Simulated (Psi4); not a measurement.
# HF/def2-TZVPD (core potential, sweep point 6) run of CH3I (methyl iodide)

What is the vertical singlet–triplet gap of CH3I (methyl iodide) at HF/def2-TZVPD (core potential, sweep point 6)? 

The calculation is run with Psi4 1.11.

4 further runs of the same task are left out: 4 set aside as unsound or not needed.

## (1) Starting point

CH3I has 5 atoms, charge 0, and is taken as a singlet. As SMILES, `CI`. Geometry: relaxed at PBE0-D4/def2-TZVP.

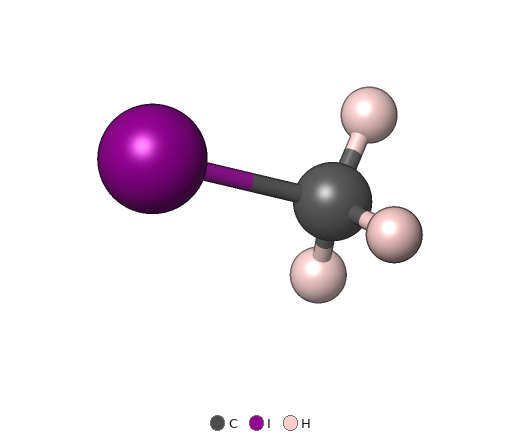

The structure, seen from a chosen angle (carbon dark grey, iodine purple, hydrogen pink).

## (2) A single-point energy at HF/def2-TZVPD (core potential, sweep point 6)

ch3i.dat reads:

```
memory 1600 MB

molecule mol {
  C     -0.044100    -0.162730     0.153180
  I      0.368060     1.358130    -1.278460
  H      0.760650    -0.889590     0.103440
  H     -0.088230     0.307420     1.130650
  H     -0.996380    -0.613220    -0.108810
  units angstrom
  symmetry c1
}

set {
  basis def2-TZVPD
  puream true
  scf_type pk
  d_convergence 1e-08
  e_convergence 1e-08
}

energy_value = energy('hf')
```

On the command line:

```sh
$ psi4 ch3i.dat ch3i.out -n 1
```

ch3i.out:

```text
[...]
    !!!  WARNING: ECP capability is in beta. Please check occupations closely.  !!!
[...]
  Running in c1 symmetry.
[...]
  Nuclear repulsion =   61.822912910671484
[...]
  Multiplicity = 1
[...]
  Nalpha       = 17
  Nbeta        = 17
[...]
    Number of basis functions: 123
[...]
   @RHF iter   1:  -336.01819818907512   -2.62832e+00   6.12684e-03 DIIS/ADIIS
[...]
   @RHF iter  12:  -336.28905792900969   -6.19593e-12   5.76524e-09 DIIS
[...]
    Orbital Energies [Eh]
    ---------------------
    Doubly Occupied:
       1A    -11.280552     2A     -7.726935     3A     -5.580989
       4A     -5.572181     5A     -5.572181     6A     -2.277032
       7A     -2.272566     8A     -2.272566     9A     -2.262701
      10A     -2.262701    11A     -1.001414    12A     -0.838673
      13A     -0.605119    14A     -0.605116    15A     -0.464553
      16A     -0.361616    17A     -0.361616
[...]
  @RHF Final Energy:  -336.28905792900969
   => Energetics <=
    Nuclear Repulsion Energy =             61.8229129106714836
    One-Electron Energy =                -693.5869162567344119
    Two-Electron Energy =                 295.4749454170532772
    Total Energy =                       -336.2890579290096866
[...]
 Multipole Moments:
 ------------------------------------------------------------------------------------
     Multipole            Electronic (a.u.)      Nuclear  (a.u.)        Total (a.u.)
 ------------------------------------------------------------------------------------
 L = 1.  Multiply by 2.5417464519 to convert [e a0] to [Debye]
 Dipole X            :          4.3326737           -4.4814188           -0.1487451
 Dipole Y            :         15.9874325          -16.5362928           -0.5488603
 Dipole Z            :        -15.0495793           15.5662439            0.5166646
 Magnitude           :                                                    0.7683196
[...]
```

It took 8.7 s on 1 thread of Intel Xeon at 2.70GHz, shared host; peak memory 0.63 GiB.

## (3) The triplet at the same level

job.dat reads:

```
memory 1600 mb

molecule system {
  0 3
  C     -0.044100    -0.162730     0.153180
  I      0.368060     1.358130    -1.278460
  H      0.760650    -0.889590     0.103440
  H     -0.088230     0.307420     1.130650
  H     -0.996380    -0.613220    -0.108810
  symmetry c1
}

set basis def2-TZVPD
set reference uhf
set puream true
set scf_type pk
set d_convergence 1e-08
set e_convergence 1e-08
set maxiter 100

e_tot, wfn = energy('hf', return_wfn=True)
print_variables()
```

On the command line:

```sh
$ psi4 job.dat job.out -n 1
```

job.out:

```text
[...]
    !!!  WARNING: ECP capability is in beta. Please check occupations closely.  !!!
[...]
  Running in c1 symmetry.
[...]
  Nuclear repulsion =   61.822912910671484
[...]
  Multiplicity = 3
[...]
  Nalpha       = 18
  Nbeta        = 16
[...]
    Number of basis functions: 123
[...]
   @UHF iter   1:  -335.84819205436668   -2.45831e+00   6.13783e-03 ADIIS/DIIS
[...]
   @UHF iter  19:  -336.13495429716596   -8.64020e-12   8.28013e-09 DIIS
[...]
   @S^2 Observed:                2.023349834E+00
[...]
    Orbital Energies [Eh]
    ---------------------
    Alpha Occupied:
       1A    -11.215657     2A     -7.780689     3A     -5.641371
       4A     -5.624751     5A     -5.619174     6A     -2.334372
       7A     -2.328939     8A     -2.324212     9A     -2.313258
      10A     -2.311402    11A     -1.027074    12A     -0.890540
      13A     -0.588658    14A     -0.579388    15A     -0.530087
      16A     -0.463919    17A     -0.407341    18A     -0.201969
    Alpha Virtual:
      19A      0.051693    20A      0.055231    21A      0.056131
      22A      0.079551    23A      0.127561    24A      0.141878
      25A      0.143815    26A      0.158871    27A      0.165247
[...]
  @UHF Final Energy:  -336.13495429716596
   => Energetics <=
    Nuclear Repulsion Energy =             61.8229129106714836
    One-Electron Energy =                -692.6588401843375777
    Two-Electron Energy =                 294.7009729765001680
    Total Energy =                       -336.1349542971659616
  UHF NO Occupations:
  HONO-2 :   16  A 1.9940224
  HONO-1 :   17  A 1.0000000
[...]
 Multipole Moments:
 ------------------------------------------------------------------------------------
     Multipole            Electronic (a.u.)      Nuclear  (a.u.)        Total (a.u.)
 ------------------------------------------------------------------------------------
 L = 1.  Multiply by 2.5417464519 to convert [e a0] to [Debye]
 Dipole X            :          4.4348103           -4.4814188           -0.0466085
 Dipole Y            :         16.3619366          -16.5362928           -0.1743562
 Dipole Z            :        -15.4017798           15.5662439            0.1644641
 Magnitude           :                                                    0.2441739
[...]
```

Run time: 11 s. Hardware: 1 thread of Intel Xeon at 2.70GHz, shared host; peak memory 0.63 GiB.

## (4) Results

Level: HF/def2-TZVPD (core potential, sweep point 6).

| quantity | value |
| --- | --- |
| singlet: total energy | -336.28906 Eh |
| singlet: dipole moment | 1.95 D |
| singlet: HOMO energy | -9.84 eV |
| singlet: LUMO energy | 1.16 eV |
| singlet: HOMO–LUMO gap | 11.00 eV |
| triplet: total energy | -336.13495 Eh |
| triplet: dipole moment | 0.62 D |
| triplet: HOMO energy (highest over α and β) | -5.50 eV |
| triplet: LUMO energy (lowest over α and β) | -1.39 eV |
| triplet: ⟨S²⟩ | 2.023 |
| vertical energy of the triplet above the singlet | 4.193 eV |

**Reading.** At this shape the triplet lies 4.19 eV (97 kcal/mol) above the singlet.
